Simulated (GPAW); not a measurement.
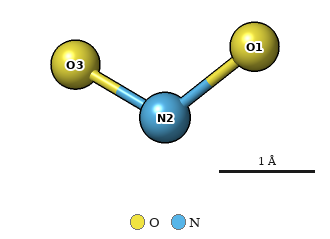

Figure 1. The structure as given in the input (ball-and-stick view, seen at a tilt; atoms are numbered from 1 in the order of the input).

NO$_{2}$ (charge −1): property calculation

System: NO$_{2}$ (nitrite), charge −1.
Method: PBE/real-space grid, RKS, scalar-relativistic datasets (GPAW 26.7.0).

The geometry comes from this level: GFN2-xTB.

**The input (run.py)**
```python
from ase.io import read
from gpaw import GPAW

molecule = read('mol.xyz')
molecule.center(vacuum=5.5)

calc = GPAW(mode='fd', maxiter=150, charge=-1, h=0.18, xc='PBE', txt='-')
molecule.calc = calc

energy = molecule.get_potential_energy()
print(f'Energy                  {energy:.5f} eV')
forces = molecule.get_forces()
print('Forces (eV/Ang)')
for symbol, f in zip(molecule.symbols, forces):
    print(f'{symbol:2} {f[0]:9.4f} {f[1]:9.4f} {f[2]:9.4f}')
homo, lumo = calc.get_homo_lumo()
print(f'HOMO: {homo:.3f} eV')
print(f'LUMO = {lumo:.3f} eV')
print(f'Gap = {lumo - homo:.3f} eV')
```

**File mol.xyz**
```
3

O      0.332300     1.015250     0.295330
N      0.330220    -0.248730     0.154080
O     -0.662520    -0.766520    -0.449410
```

Launch command:
```bash
python run.py > run.log
```

**Log**
```
__  _  _
 | _ |_)|_||  |
 |__||  | ||/\| - 26.7.0

units:  Angstrom and eV
cores:  1
OpenMP: False

Versions:
  Python: 3.12.14
  ASE:    3.29.0
  Numpy:  2.5.5
  Scipy:  1.18.1
  Libxc:  7.0.0

Input parameters:
  mode=FD(),
  charge=-1,
  h=0.18,
  maxiter=150,
  xc=XC(name='PBE')

Diagonalizing LCAO Hamiltonian
Converting LCAO to fd mode
         .----------------------------.
        /|                            |
       / |                            |
      /  |                            |
     /   |                            |
    /    |                            |
   /     |                            |
  /      |                            |
 *       |                            |
 |       |                            |
 |       |           O                |
 |       |          N                 |
 |       |        O                   |
 |       |                            |
 |       .----------------------------.
 |      /                            /
 |     /                            /
 |    /                            /
 |   /                            /
 |  /                            /
 | /                            /
 |/                            /
 *----------------------------*

Atoms  # Å, Bohr magnetons
|   | symbol |        x |        y |        z |    initial magnetic moments |
|---|--------|----------|----------|----------|-----------------------------|
| 0 |      O | 6.494820 | 7.281770 | 6.244740 | ( 0.0000,  0.0000,  0.0000) |
| 1 |      N | 6.492740 | 6.017790 | 6.103490 | ( 0.0000,  0.0000,  0.0000) |
| 2 |      O | 5.500000 | 5.500000 | 5.500000 | ( 0.0000,  0.0000,  0.0000) |

Unit cell  # Å
| periodic |         x |         y |         z |   lengths |    angles |
|----------|-----------|-----------|-----------|-----------|-----------|
|       no | 11.994820 |  0.000000 |  0.000000 | 11.994820 | 90.000000 |
|       no |  0.000000 | 12.781770 |  0.000000 | 12.781770 | 90.000000 |
|       no |  0.000000 |  0.000000 | 11.744740 | 11.744740 | 90.000000 |

Number of symmetries: 1
Symmetry operations  # r_c * U_cc + t_c -> r_c
|   | kind |            matrix            |
|---|------|------------------------------|
| 0 |  E   |  1, 0, 0,  0, 1, 0,  0, 0, 1 |

BZ-sampling:
  Number of BZ points: 1
  Number of IBZ points: 1

  Monkhorst-Pack size: [1, 1, 1]
  Monkhorst-Pack shift: [0, 0, 0]

K-points  # in reciprocal-cell coordinates
|   |                                coordinates |     weight |
|---|--------------------------------------------|------------|
| 0 | (  0.00000000,   0.00000000,   0.00000000) | 1.00000000 |

Uniform wave function grid shape: (np.int64(67), np.int64(71), np.int64(63))
Spin-components: 1 (collinear spins)
Bands:           12
Projectors:      15
Spin-degeneracy: 2
Datatype:        float64

  Storage: CPU
  Wave functions: 28_770_336 bytes (28_770_336 per core)

Parallelization:
  kpt:    1
  domain: 1
  band:   1

Density:
  Valence electrons: 17.0
  Components: 1
  Grid points: [68 72 64]
  Charge: -1.0  # |e|

Potential:
  Grid points: [68 72 64]

species:
  O:
    name:    Oxygen
    Z:       8.0
    valence: 6
    core:    2
    charge:  0.0  # [|e|]
    file:    O.PBE.gz
    compensation charges:
      type: gauss
      rc: 0.21  # [Å]
      lmax: 2
    cutoffs:
      filter: 1.17  # [Å]
      core: 0.83  # [Å]
    projectors
    | kind |    occ | energy [eV] | rcut [Å] |
    |------|--------|-------------|----------|
    |   2s |  2.000 |     -23.961 |    0.688 |
    |   2p |  4.000 |      -9.029 |    0.598 |
    |    s |        |       3.251 |    0.688 |
    |    p |        |      18.182 |    0.598 |
    |    d |        |       0.000 |    0.619 |

    Using partial waves for O as LCAO basis

  N:
    name:    Nitrogen
    Z:       7.0
    valence: 5
    core:    2
    charge:  0.0  # [|e|]
    file:    N.PBE.gz
    compensation charges:
      type: gauss
      rc: 0.18  # [Å]
      lmax: 2
    cutoffs:
      filter: 1.11  # [Å]
      core: 0.96  # [Å]
    projectors
    | kind |    occ | energy [eV] | rcut [Å] |
    |------|--------|-------------|----------|
    |   2s |  2.000 |     -18.583 |    0.603 |
    |   2p |  3.000 |      -7.089 |    0.529 |
    |    s |        |       8.629 |    0.603 |
    |    p |        |      20.123 |    0.529 |
    |    d |        |       0.000 |    0.577 |

    Using partial waves for N as LCAO basis

Reference energy: -5563.426107  # eV

eigensolver:
  PPCG
  Converge bands: occupied
  niter=2

density mixing:
  MSR1-Mixer
  Pratt-step length: 0.05
  Maximum mixing coefficient: 0.75
  Old densities: 10
  SVD Regularization: 0.005
  Good broyden scale: 1.0
  Trust region scale: 1.0
  Backstep threshold: 4.0
  History deletion threshold: 6.0
  Fourier metric: weight=20.0, sigma=0.015

occupation numbers:
  # Zero width

FastPoissonSolver using
    Stencil: 6*3+1=19 point O(h^6) finite-difference Laplacian
    FFT axes: []
    FST axes: [np.int64(2), np.int64(0), np.int64(1)]

xc functional:
  name: PBE with 2 nearest neighbor stencil
interpolation: tri-quintic # 5. degree polynomial

Initialization done in: 6.532 s

convergence criteria:
- Maximum [total energy] change in last 3 cyles: 0.0005 eV / valence electron
- Maximum integral of absolute [dens]ity change: 0.0001 electrons / valence electron
- Maximum integral of absolute [eigenst]ate change: 4e-08 eV^2 / valence electron
maximum number of iterations: 150

SCF iterations
|iter     |     time |      energy | eigst |  dens |
|---------|----------|-------------|-------|-------|
|iter:   1| 00:00:08 |  -23.651311 | +1.22 |       |
|iter:   2| 00:00:11 |  -23.339737 | +0.39 | -0.83 |
|iter:   3| 00:00:14 |  -21.863083 | +1.04 | -0.86 |
|iter:   4| 00:00:16 |  -21.285954 | +0.61 | -1.07 |
|iter:   5| 00:00:19 |  -21.275593 | -0.35 | -1.48 |
|iter:   6| 00:00:21 |  -21.272470 | -1.06 | -1.84 |
|iter:   7| 00:00:24 |  -21.272871c| -1.57 | -2.18 |
|iter:   8| 00:00:26 |  -21.272550c| -2.15 | -2.43 |
|iter:   9| 00:00:29 |  -21.272390c| -2.59 | -2.74 |
|iter:  10| 00:00:32 |  -21.272440c| -3.28 | -3.31 |
|iter:  11| 00:00:34 |  -21.272455c| -3.73 | -3.67 |
|iter:  12| 00:00:37 |  -21.272462c| -4.09 | -3.99 |
|iter:  13| 00:00:40 |  -21.272465c| -4.46 | -4.22c|
|iter:  14| 00:00:42 |  -21.272467c| -4.87 | -4.71c|
|iter:  15| 00:00:45 |  -21.272467c| -5.13 | -4.72c|
|iter:  16| 00:00:48 |  -21.272467c| -5.56 | -4.91c|
|iter:  17| 00:00:50 |  -21.272466c| -5.56 | -4.92c|
|iter:  18| 00:00:54 |  -21.272467c| -6.15 | -4.62c|
|iter:  19| 00:00:57 |  -21.272467c| -6.72 | -5.06c|
|iter:  20| 00:00:59 |  -21.272467c| -7.37 | -5.22c|
|iter:  21| 00:01:02 |  -21.272467c| -7.51c| -5.23c|

Converged in 21 steps
SCF loop duration: 54.778 s (2.608 s/step)
Energy contributions relative to reference atoms: (reference = -5563.426107)

Energy contributions:
  Kinetic:          24.117458
  Coulomb:         -23.120911
  Zero:              1.312576
  External:          0.000000
  Xc:              -23.581590
  Entropy:           0.000000
  Spinorbit:         0.000000
  ----------------------------
  Free energy:     -21.272467
  Extrapolated:    -21.272467

dipole moment: (-6.085116, -6.324782, -5.913346)  # |e|*Ang

Fermi level: 2.372
Eigenvalues  # (at kpt = [0.000, 0.000, 0.000])
| band index |      eig [eV] | occ [0-2] |
|------------|---------------|-----------|
|          0 |       -22.428 |     2.000 |
|          1 |       -18.206 |     2.000 |
|          2 |        -8.502 |     2.000 |
|          3 |        -5.284 |     2.000 |
|          4 |        -4.953 |     2.000 |
|          5 |        -4.539 |     2.000 |
|          6 |        -0.822 |     2.000 |
|          7 |         0.110 |     2.000 |
|          8 |         1.162 |     2.000 |
|          9 |         3.582 |     0.000 |
|         10 |         3.850 |     0.000 |
|         11 |         3.970 |     0.000 |

Gap: 2.420 eV
Transition (v -> c):
  (s=0, k=0, n=8, [0.00, 0.00, 0.00]) -> (s=0, k=0, n=9, [0.00, 0.00, 0.00])
No difference between direct/indirect transitions
vacuum-level: 0.000  # V
Energy                  -21.27247 eV

Forces  # eV/Ang
|        x |        y |        z |
|----------|----------|----------|
| -0.08230 | -0.32884 | -0.08426 |  # O    0
| -0.10064 |  0.12623 | -0.08884 |  # N    1
|  0.20523 |  0.22167 |  0.13879 |  # O    2

Force computation time: 0.092  # s
Forces (eV/Ang)
O    -0.0823   -0.3288   -0.0843
N    -0.1006    0.1262   -0.0888
O     0.2052    0.2217    0.1388
HOMO: 1.162 eV
LUMO = 3.582 eV
Gap = 2.420 eV
```

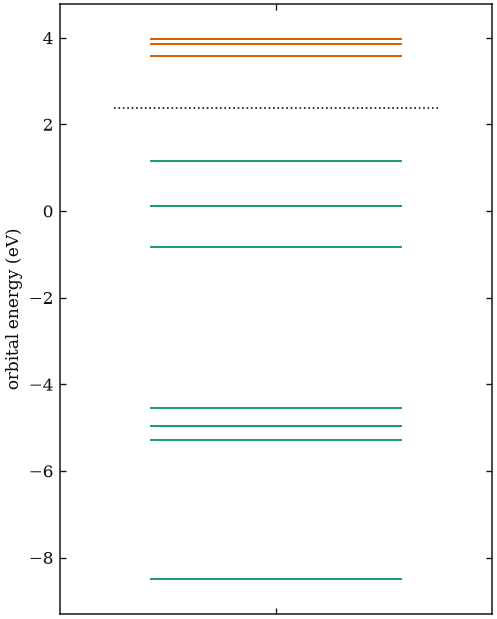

Figure 2. Orbital energies near the frontier; the dotted line parts filled from empty levels, and levels within 0.02 eV of each other stand side by side. Highest filled 1.16 eV, lowest empty 3.58 eV, 2.42 eV apart.

**Key numbers**

```json
{"quantity": "outcome", "value": "converged"}
{"quantity": "energy relative to the program's reference atoms", "value": "−21.2725 eV"}
{"quantity": "largest force", "value": "0.349 eV/Å"}
{"quantity": "HOMO", "value": "1.16 eV"}
{"quantity": "LUMO", "value": "3.58 eV"}
{"quantity": "hardware", "value": "1 thread of Intel Xeon @ 2.70GHz, 189 GiB of memory available, shared host"}
{"quantity": "wall time", "value": "62 s"}
{"quantity": "peak memory", "value": "0.77 GiB"}
```

**Notes**

Further notes kept with the run: highest occupied level above vacuum.
